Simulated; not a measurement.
# TeWS monolayer, Janus: energy less the reference against strain, fitted and tested on a withheld row

System: TeWS monolayer, Janus, 1 W, 1 S and 1 Te in the cell.

Method: DFT PBEsol, scalar-relativistic, plane waves, PAW; PAW set soft_1. Settings shared by all rows: cutoff 420 eV, 9×9×1 k-mesh. The width is clamped, so the contraction across the strain that a free sheet shows is left out. Spin-orbit coupling is left out, which can matter for the heavy elements here. The starting cell was built on a prototype and not taken from a measurement. The PAW files were made for PBE; the program adapts parts of them to the functional of the run, but their partial waves stay those of PBE, an approximation that was not tested in this session. Only the zone centre was solved, so an instability at another wavevector cannot show here.

Energies are extrapolated to zero smearing, and E0 is that at rest; the cell is clamped and the atoms are relaxed.

Results; the value marked ? is withheld:

```
strain (%)  energy less the reference (meV/atom)
        -3                                 12.08
        -2                                  5.24
        -1                                  1.28
         0                                  0.00
         1                                  1.21
         2                                  4.74
         3                                 10.42
         4                                 18.08
         5                                     ?
```

Q: Fit the rows given and predict the energy less the reference at strain = 5 %.

**Law.** Counted from rest, the energy starts with the square of the strain, and a cubic term holds the first anharmonic part. In symbols, E = c2 x² + c3 x³, x in %, with energy less the reference in meV/atom.

**Fit.** Least squares on 7 rows gives c2 = 1.2505 and c3 = -0.030311.

```
strain (%)  computed     fit  computed − fit
        -3     12.08  12.073           0.007
        -2      5.24   5.244          -0.004
        -1      1.28   1.281          -0.001
         1      1.21   1.220          -0.010
         2      4.74   4.760          -0.020
         3     10.42  10.436          -0.016
         4     18.08  18.068           0.012
```

The cubic term is negative, so stretching costs less than compression of the same size.

**Prediction.** At strain = 5 % the law predicts 27.474 meV/atom. The computed value is 27.59 meV/atom, 0.116 above the prediction. The row lies beyond the fitted rows, so this is an extrapolation. The miss is 10 times the rms residual of the fit, 0.012.

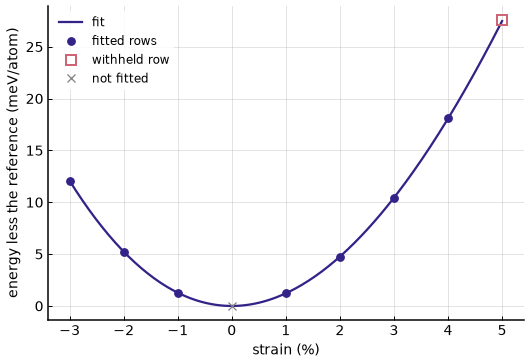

The rows, the fitted law and the withheld row.

Wall times in the study that this comes from, which may hold more runs than are used here (PBEsol, TeWS, 3 atoms, k-mesh 9×9×1, cutoff 420 eV), all on 4 threads of Arm Neoverse V2, shared host:

| run | runs | wall time |
| --- | --- | --- |
| cell relaxation | 3 | 8.8 to 15 s each |
| DFPT phonons | 9 | 32 to 44 s each |
| relaxation of atoms | 8 | 19 to 21 s each |

[Logs are printed without paths, hosts, clocks, repeated set-up lines and the standing remarks that a program may print on its own settings, such as how far it seeks lower states.]

[Hosts, paths, dates, database ids (printed as entryN), source tags and the programs' standing remarks are cut or masked in the printed files.]
